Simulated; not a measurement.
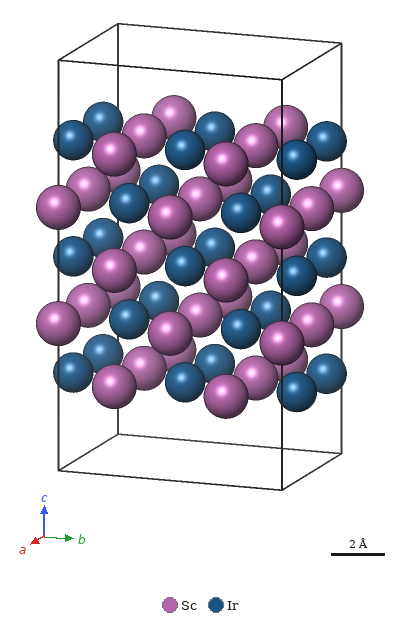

Figure 1. The structure as given in the input (spheres-only view of the 2 × 2 repeat of the cell, with the vacuum cut short, seen slightly off an axis).

Single-point calculation, with input and output: ScIr

ScIr (slab, 10 atoms in the cell), computed with DFT PBE, scalar-relativistic, plane waves, PAW, no spin polarisation.

It belongs to a series of runs on one base structure; here: cutoff: 200. Figures and captions count atoms from 1; the log counts them from 0 in places.

The input
```yaml
crystal:
  lattice:
    - [3.2285633914, 0.0, 0.0]
    - [0.0, 4.5658781351, 0.0]
    - [0.0, 0.0, 24.1317562703]
  atoms:
    - { symbol: Sc, position: [0.0, 0.5, 0.3107937904] }
    - { symbol: Ir, position: [0.5, 0.0, 0.3107937904] }
    - { symbol: Sc, position: [0.0, 0.0, 0.4053968952] }
    - { symbol: Ir, position: [0.5, 0.5, 0.4053968952] }
    - { symbol: Sc, position: [0.0, 0.5, 0.5] }
    - { symbol: Ir, position: [0.5, 0.0, 0.5] }
    - { symbol: Sc, position: [0.0, 0.0, 0.5946031048] }
    - { symbol: Ir, position: [0.5, 0.5, 0.5946031048] }
    - { symbol: Sc, position: [0.0, 0.5, 0.6892062096] }
    - { symbol: Ir, position: [0.5, 0.0, 0.6892062096] }
basis:
  ecutwfc: 200
kpoints:
  mp_grid: { grid: [11, 8, 1] }
hamiltonian:
  xc: pbe
scf:
  occupations: { method: gaussian, width: 0.1 }
output:
  forces: true
  stress: true
  eigenvalues: true
efield:
  axis: 3
  dipole_correction: true
  ramp_width: 0.04
```

Machine: 4 threads of Arm Neoverse V2, 24 GiB of memory available, shared host.

Launched with:
```bash
dft run input.yaml --threads 4 --pin off --max-ram 10240MiB --backend cpu --events-out ev --progress --plain --runs-dir out
```

Log
```
Warning: basis.ecutwfc = 200 eV is below the records' recommended 420 eV, and the density's cutoff is lower with it unless basis.ecutrho_ratio is high enough to keep the records' density cutoff: compare with a run at a higher cutoff
Engine: dft, aarch64-unknown-linux-gnu
Pseudopotentials: kind: paw
Pseudopotential: Sc, paw, valence charge 11, recommended cutoff 420 eV (normal), Sc.paw
Pseudopotential: Ir, paw, valence charge 17, recommended cutoff 420 eV (normal), Ir.paw
Functional definition: PBE
  parameter kappa = 0.804
  parameter beta = 0.06672455060314922
  exchange = pbe_x(kappa = kappa, mu = beta*pi^2/3)
  correlation = pbe_c(beta = beta)
Crystal: 10 atoms, lattice volume = 355.732 Å³
Basis set: ecut = 200 eV, 2307 PW (Γ), exchange–correlation on 30×48×240 points (8 copies of the dense FFT grid, shifted against one another)
Bands: 84, of which v1, the nominal top of the filled ones, is band 70 counted from 1 (69 counted from 0)
Symmetry: 4 space group operations
k-points: 30 of 88
Non-local potential: Sc, projectors of the file, l = 0: 3, l = 1: 2, l = 2: 3, l = 3: 1
Non-local potential: Ir, projectors of the file, l = 0: 3, l = 1: 2, l = 2: 2, l = 3: 1
PAW form: soft (Blöchl's): semilocal exchange-correlation on the pseudo side does not see the compensation charge
PAW one-centre angular grid: Sc, 590 points (default); XC on 64 Gauss nodes
PAW one-centre angular grid: Ir, 590 points (default); XC on 64 Gauss nodes
Initial density: superposition of atomic densities (neutral atoms: chi_scale 0, normalization atom), corrected by the library's trained network
Initial wavefunctions: pseudopotential atomic-orbital guess
Functional: x = pbe(κ = 0.804, μ = 0.2195149727645171), c = pbe(β = 0.06672455060314922)
SCF iter   1: F=—  HF=-70305.949283 eV  |F-HF|=—  |Δ(HF+E_count)|=         —  Δρ=7.70e-2  dr2=1.73e1  ethr=1.77e-3  p=0.000 e·Å  D=1.55e-13 V/Å  ΔV_dip=-0.00 eV  dr2_dipole=6.16e-7  V_vac-E_F(+/−)=4.01/4.01 eV  ⟨swp⟩=8.1  Hψ=10511  notcnv=0
efield: sawtooth ramp at fractional position 0.9800 (placed from the atoms, in the widest stretch of the axis that holds none; the zero of the levels goes with the place), width 0.0400; the density the first Hamiltonian is built on has a dipole p = 0.000 e·Å; the dipole correction subtracts the counter field D = 1.55e-13 V/Å, which shifts the + side's vacuum level by -0.00 eV against the − side's; the planar-averaged density in the ramp window peaks in size at 5.5e-5 e/Å³
preconditioner: auto → LDOS  [metal: Δε(μ)=0.033 eV  Ē_g=4.326 eV  σ=0.100 eV  W_gap=0.18  n_scr=64 (ndim 8)  ℏωp=15.3 eV  f_vac=0.472  D(μ)=6.79/eV (n_scr^D=32)  β→1.0]
SCF iter   2: F=—  HF=-70306.789134 eV  |F-HF|=—  |Δ(HF+E_count)|=   8.40e-1  Δρ=7.63e-2  dr2=3.15e1  ethr=1.77e-3  p=0.000 e·Å  D=1.13e-5 V/Å  ΔV_dip=-0.00 eV  dr2_dipole=3.64e-7  V_vac-E_F(+/−)=4.96/4.96 eV  ⟨swp⟩=3.1  Hψ=6263  notcnv=0  defer=193
SCF iter   3: F=—  HF=-70301.293249 eV  |F-HF|=—  |Δ(HF+E_count)|=    5.50e0  Δρ=1.72e-2  dr2=1.98e0  ethr=1.77e-3  p=0.000 e·Å  D=8.80e-6 V/Å  ΔV_dip=-0.00 eV  dr2_dipole=2.45e-7  V_vac-E_F(+/−)=4.70/4.70 eV  ⟨swp⟩=2.9  Hψ=5511  notcnv=0  defer=229
SCF iter   4: F=—  HF=-70301.032637 eV  |F-HF|=—  |Δ(HF+E_count)|=   2.61e-1  Δρ=4.40e-3  dr2=9.73e-2  ethr=1.41e-3  p=0.000 e·Å  D=4.09e-6 V/Å  ΔV_dip=-0.00 eV  dr2_dipole=2.42e-8  V_vac-E_F(+/−)=4.66/4.66 eV  ⟨swp⟩=2.1  Hψ=3872  notcnv=0  defer=203
SCF iter   5: F=—  HF=-70301.023725 eV  |F-HF|=—  |Δ(HF+E_count)|=   8.91e-3  Δρ=1.58e-3  dr2=1.48e-2  ethr=6.95e-5  p=-0.000 e·Å  D=-4.69e-7 V/Å  ΔV_dip=0.00 eV  dr2_dipole=5.30e-9  V_vac-E_F(+/−)=4.69/4.69 eV  ⟨swp⟩=2.2  Hψ=3377  notcnv=0  defer=203
SCF iter   6: F=—  HF=-70301.022570 eV  |F-HF|=—  |Δ(HF+E_count)|=   1.16e-3  Δρ=2.99e-4  dr2=4.60e-4  ethr=1.06e-5  p=0.000 e·Å  D=9.96e-8 V/Å  ΔV_dip=-0.00 eV  dr2_dipole=7.84e-12  V_vac-E_F(+/−)=4.68/4.68 eV  ⟨swp⟩=2.4  Hψ=3213  notcnv=0  defer=203
SCF iter   7: F=—  HF=-70301.022596 eV  |F-HF|=—  |Δ(HF+E_count)|=   2.61e-5  Δρ=1.40e-4  dr2=6.00e-5  ethr=3.28e-7  p=0.000 e·Å  D=2.31e-7 V/Å  ΔV_dip=-0.00 eV  dr2_dipole=6.55e-11  V_vac-E_F(+/−)=4.68/4.68 eV  ⟨swp⟩=3.0  Hψ=4161  notcnv=0  defer=203
SCF iter   8: F=—  HF=-70301.022684 eV  |F-HF|=—  |Δ(HF+E_count)|=   8.76e-5  Δρ=6.54e-5  dr2=2.73e-5  ethr=4.28e-8  p=0.000 e·Å  D=1.66e-7 V/Å  ΔV_dip=-0.00 eV  dr2_dipole=1.01e-11  V_vac-E_F(+/−)=4.68/4.68 eV  ⟨swp⟩=2.3  Hψ=3943  notcnv=0  defer=203
SCF iter   9: F=—  HF=-70301.022786 eV  |F-HF|=—  |Δ(HF+E_count)|=   1.02e-4  Δρ=1.74e-5  dr2=2.39e-6  ethr=1.95e-8  p=0.000 e·Å  D=1.03e-7 V/Å  ΔV_dip=-0.00 eV  dr2_dipole=7.16e-13  V_vac-E_F(+/−)=4.68/4.68 eV  ⟨swp⟩=2.5  Hψ=4155  notcnv=0  defer=203
SCF iter  10: F=—  HF=-70301.022792 eV  |F-HF|=—  |Δ(HF+E_count)|=   6.69e-6  Δρ=6.12e-6  dr2=2.43e-7  ethr=1.71e-9  p=0.000 e·Å  D=4.12e-8 V/Å  ΔV_dip=-0.00 eV  dr2_dipole=7.93e-14  V_vac-E_F(+/−)=4.68/4.68 eV  ⟨swp⟩=2.8  Hψ=4490  notcnv=0  defer=203
SCF iter  11: F=-70301.022792 eV  HF=-70301.022792 eV  |F-HF|=6.23e-9  |Δ(HF+E_count)|=   1.62e-7  Δρ=1.61e-6  dr2=1.47e-8  ethr=7.14e-11  p=0.000 e·Å  D=2.28e-8 V/Å  ΔV_dip=-0.00 eV  dr2_dipole=5.46e-13  V_vac-E_F(+/−)=4.68/4.68 eV  ⟨swp⟩=13.1  Hψ=11914  notcnv=0
WARN: efield: at this solve's end the planar-averaged density reaches 6.55e-5 e/Å³ inside the ramp window [0.9386, 0.0614] (bound 1e-5 e/Å³), and 5.27e-5 e/Å³ on another of its planes; the window's nearer edge stands 6.02 Å from this solve's nearest atom along the axis. Its work functions, free energy, forces, stress, dipole, levels and responses can be off, and this figure does not tell by how much. A short vacuum, a low `basis.ecutwfc` or `basis.ecutrho_ratio` and negative occupations (`scf.occupations.method`) can put density there. See the manual's quickstart, § The vacuum guard
SCF 1 converged in 11 iterations: F = -70301.022792 eV  dr2 = 1.47e-8
  greatest PAW one-centre occupation: 1.088 electrons in one spin orbital (limit 2), on the Ir atom at site 9 (counted from 0), in its partial waves of l = 1
```

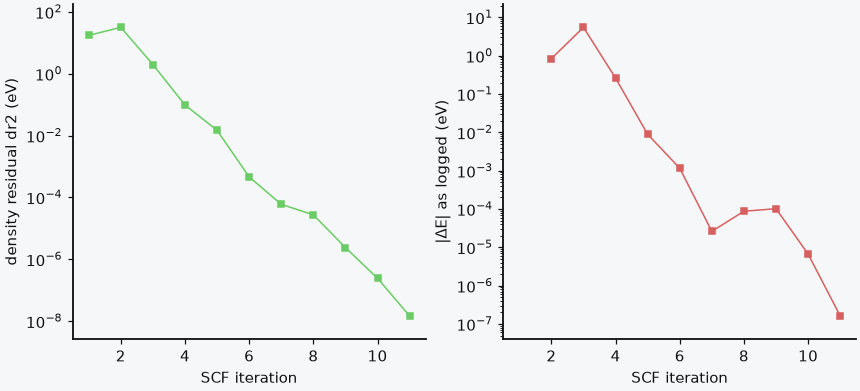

Figure 2. Convergence of the self-consistent field: density residual dr2 and size of the energy change against the SCF iteration. The residual falls almost steadily, with no more than small rises.

```
SCF converged after 11 iterations
Free energy (F): -70301.022792 eV
Harris-Foulkes:  -70301.022792 eV  (|F-HF|=6.23e-9)
Internal energy: -70301.007028 eV  (E = F + TS)
E sigma→0 (E₀):  -70301.014910 eV
Entropy (-TS):   -0.015765 eV (-1.576 meV/atom)
Fermi energy:    5.936593 eV
Dipole field:    D = -0.000001 V/Å  (p = -0.000001 e·Å, saw-weighted, corrected)
Work function:   Φ+ = 4.6820 eV (in doubt: plateau slope 1.8e-2 eV/Å)   Φ− = 4.6844 eV (in doubt: plateau slope 1.5e-2 eV/Å)
Levels:          The Fermi level and band energies are counted from a zero that moves with the ramp; work functions are not
Vacuum region:   at the solve's end the planar-averaged density reaches 6.55e-5 e/Å³ inside the ramp window [0.9386, 0.0614] (bound 1e-5 e/Å³), and 5.27e-5 e/Å³ on another of its planes
--- Per-component energies (eV) ---
  E_band       = -3105.565886
  E_kinetic    = 4484.451523
  E_local      = -147703.853812  (includes V_loc(G=0)·N_el)
  E_nonlocal   = 655.356235
  E_hartree    = 71649.567807
  E_xc         = -1876.617192
  E_vxc        = -2167.779772  (∫ρ·V_xc dr)
  E_paw        = -50827.339700  (= ΣΔE_a)
  E_vpaw       = -1672.914734  (= ΣTr[D̂ρ^β])
  E_aug_tail   = 0.011830  (compensation charges beyond the density's cutoff)
  E_efield     = 0.000000  (sawtooth field / dipole correction)
  E_vefield    = 0.000000  (∫n·V_field dr)
  E_ewald      = 53317.416281
  E_smearing   = -0.015765  (= −TS)
  E_closure    = -0.000000  (closes the sum)
  Σ components = -70301.022792   (vs F -70301.022792, Δ=0.00e0)
--- Forces (eV/Å), atoms counted from 1 ---
  atom   1  Sc     0.00000000    -0.00000000    -0.98932009
  atom   2  Ir     0.00000000     0.00000000     0.36907465
  atom   3  Sc     0.00000000    -0.00000000    -0.57540876
  atom   4  Ir     0.00000000     0.00000000     0.15510381
  atom   5  Sc     0.00000000    -0.00000000    -0.00000023
  atom   6  Ir     0.00000000     0.00000000     0.00000029
  atom   7  Sc     0.00000000     0.00000000     0.57540875
  atom   8  Ir     0.00000000    -0.00000000    -0.15510334
  atom   9  Sc     0.00000000     0.00000000     0.98931986
  atom  10  Ir     0.00000000    -0.00000000    -0.36907503
  max |Σ_I F_I| component: 9.83e-8 eV/Å
--- Stress (GPa, compression-positive) ---
        0.566901      -0.000000       0.000000
       -0.000000       3.150619       0.000000
        0.000000       0.000000       3.323719
  P = ⅓ Tr σ = 2.3471 GPa (23.471 kbar)
--- Band table (eV; the first three rows and the last of 30) ---
  k-point 0: bands = ["-88.3566", "-88.3551", "-88.3460", "-87.8519", "-87.8486", "-44.4602", "-44.4600", "-44.1469", "-44.0277", "-44.0216", "-43.9832", "-43.9769", "-43.9616", "-43.9296", "-43.9242", "-43.9032", "-43.8775", "-43.8275", "-43.7965", "-43.5259", "-43.4954", "-43.4628", "-43.4494", "-43.2493", "-43.2341", "-22.7271", "-22.7145", "-22.6035", "-22.6003", "-22.5788", "-22.5428", "-22.3952", "-22.3486", "-22.2727", "-22.2394", "-22.1727", "-22.1606", "-22.1477", "-22.1212", "-22.1073", "-1.4302", "-0.5495", "0.4970", "1.0843", "1.1253", "1.4492", "1.5288", "1.5887", "1.9117", "2.2117", "2.2627", "2.3465", "3.0378", "3.2915", "3.3317", "3.3874", "3.7985", "4.0393", "4.1015", "4.1424", "4.2016", "4.5717", "4.5750", "4.6379", "4.6488", "4.6710", "5.0679", "5.2117", "5.5988", "5.6006", "7.0174", "7.2236", "7.4299", "7.6660", "7.7556", "7.8461", "7.9567", "8.2003", "8.2775", "8.3706", "8.4292", "8.5301", "8.5917", "8.6255"]
  k-point 1: bands = ["-88.3600", "-88.3519", "-88.3448", "-87.8505", "-87.8501", "-44.4637", "-44.4632", "-44.1611", "-44.0517", "-44.0044", "-43.9885", "-43.9486", "-43.9439", "-43.9387", "-43.9157", "-43.8705", "-43.8379", "-43.8360", "-43.8190", "-43.4816", "-43.4758", "-43.4529", "-43.4449", "-43.2872", "-43.2734", "-22.7463", "-22.7385", "-22.5848", "-22.5808", "-22.5557", "-22.5521", "-22.3781", "-22.3609", "-22.2665", "-22.2118", "-22.1878", "-22.1765", "-22.1716", "-22.1189", "-22.1038", "-1.2838", "-0.4123", "0.6151", "1.1348", "1.2232", "1.4957", "1.6245", "1.6759", "2.0113", "2.2588", "2.3459", "2.4533", "3.2504", "3.3057", "3.3084", "3.6573", "3.9454", "4.0229", "4.1767", "4.2480", "4.3280", "4.3295", "4.4600", "4.5227", "4.5818", "4.6229", "5.0771", "5.1024", "5.3511", "5.7029", "6.6479", "7.0046", "7.2138", "7.5133", "7.6893", "7.7196", "7.9092", "8.0302", "8.1225", "8.3970", "8.4060", "8.4724", "8.5426", "8.6203"]
  k-point 2: bands = ["-88.3569", "-88.3566", "-88.3458", "-87.8532", "-87.8494", "-44.4704", "-44.4700", "-44.1879", "-44.0837", "-44.0425", "-43.9918", "-43.9671", "-43.9395", "-43.9001", "-43.8999", "-43.8547", "-43.8505", "-43.8099", "-43.7910", "-43.4922", "-43.4740", "-43.4616", "-43.4392", "-43.2858", "-43.2619", "-22.7505", "-22.7353", "-22.6093", "-22.5902", "-22.5675", "-22.5539", "-22.3870", "-22.3845", "-22.2747", "-22.2149", "-22.1970", "-22.1744", "-22.1602", "-22.1197", "-22.1141", "-0.8586", "-0.0352", "0.8793", "1.2353", "1.4140", "1.7091", "1.9253", "1.9294", "2.2303", "2.4566", "2.4646", "2.6516", "3.0646", "3.4178", "3.5944", "3.7382", "3.9335", "3.9759", "4.2530", "4.2648", "4.3078", "4.3742", "4.4442", "4.5485", "4.5970", "4.6334", "5.0164", "5.1389", "5.2395", "5.5228", "5.9775", "6.1388", "7.0768", "7.2045", "7.2623", "7.3229", "7.5549", "7.7701", "7.9325", "8.1397", "8.2274", "8.3256", "8.3517", "8.4416"]
  k-point 29: bands = ["-88.3614", "-88.3500", "-88.3461", "-87.8522", "-87.8489", "-44.4379", "-44.4375", "-44.1267", "-44.0327", "-44.0301", "-43.9843", "-43.9819", "-43.9517", "-43.9485", "-43.9155", "-43.9087", "-43.8896", "-43.8814", "-43.8568", "-43.5087", "-43.5050", "-43.5010", "-43.4853", "-43.2961", "-43.2739", "-22.7644", "-22.7499", "-22.7331", "-22.7121", "-22.6037", "-22.5886", "-22.4752", "-22.3659", "-22.3641", "-22.3381", "-22.3067", "-22.2094", "-22.2031", "-22.1696", "-22.1501", "1.2159", "1.2442", "1.5410", "1.5593", "1.8420", "1.9952", "2.0702", "2.2215", "2.5103", "2.6164", "3.0486", "3.0543", "3.0575", "3.1132", "3.2237", "3.2374", "3.5497", "3.5529", "3.5609", "3.6128", "3.9424", "4.5407", "4.8284", "5.3215", "5.4126", "5.5029", "5.8238", "5.8373", "6.2986", "6.2997", "6.6955", "6.8960", "6.9329", "7.2889", "7.5845", "7.7591", "7.7902", "7.8242", "8.0416", "8.0456", "8.6627", "8.6820", "8.7091", "8.7511"]
```

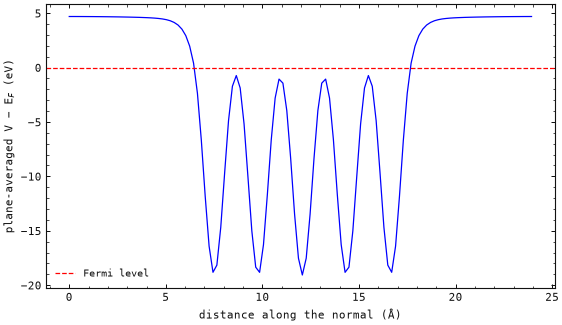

Figure 3. Plane average of the electrostatic potential energy of an electron across the cell, from the Fermi level. The vacuum level lies 4.68 eV above the Fermi level.

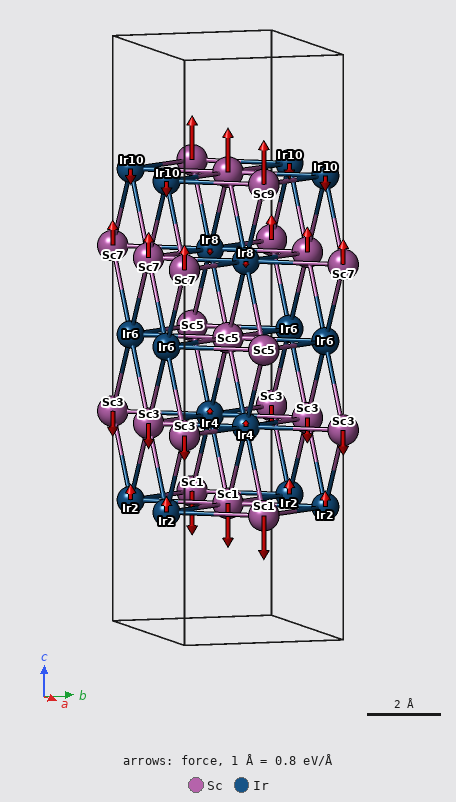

Figure 4. Forces on the atoms as red arrows (ball-and-stick view of the 2 × 1 repeat of the cell, with the vacuum cut short, seen slightly off an axis; atoms are numbered from 1 in the order of the input). The largest act on Sc1, Sc9 (0.99 eV/Å); Sc3, Sc7 (0.58 eV/Å); Ir2, Ir10 (0.37 eV/Å). The geometry is not a stationary point of this energy.

Results in brief

```json
{"quantity": "outcome", "value": "converged"}
{"quantity": "electrons treated", "value": "140"}
{"quantity": "free energy", "value": "−70301.0228 eV"}
{"quantity": "work function, top face", "value": "4.68 eV"}
{"quantity": "work function, bottom face", "value": "4.68 eV"}
{"quantity": "Fermi energy", "value": "5.937 eV"}
{"quantity": "gap on the k-point mesh", "value": "none (metallic)"}
{"quantity": "work function (upper face)", "value": "4.68 eV"}
{"quantity": "largest force (length of the vector)", "value": "0.989 eV/Å"}
{"quantity": "wall time", "value": "10 s (CPU time 40 s)"}
{"quantity": "peak memory", "value": "0.6 GiB"}
```

Remarks

The program warns: the cutoff is below the recommended one; the density in the vacuum is higher than it should be, so vacuum levels may be off. Spin–orbit coupling is left out, which matters for Ir.
